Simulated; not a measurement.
# Structure: Ga₂Se₂ 3 layers

Ga₂Se₂ 3 layers; a = 3.756 Å in the plane. This is the relaxed structure, by r²SCAN with D4 dispersion.

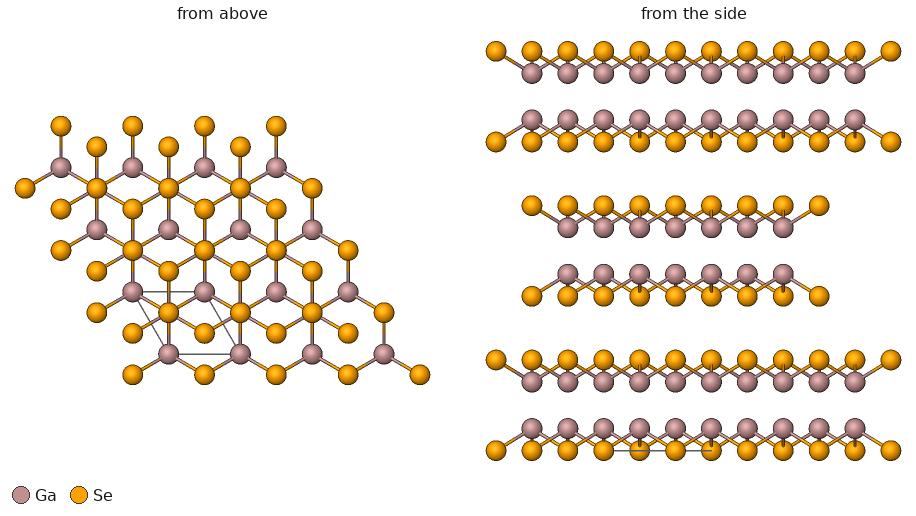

Six layers lie on one another. The gap between them, from the highest nuclei of one to the lowest of the next, measures 2.43 or 3.33 Å, and no bonds cross it. Atoms on its two sides lie straight above one another. Each Ga has three Se neighbours, 2.46 Å away.

Measured cost: 9.3 min on 4 threads of Intel Xeon Platinum 8375C at 2.90GHz (Ice Lake), shared host (cell relaxation, r2SCAN-D4, GaSe, 12 atoms, k-mesh 12×12×1, cutoff 500 eV).
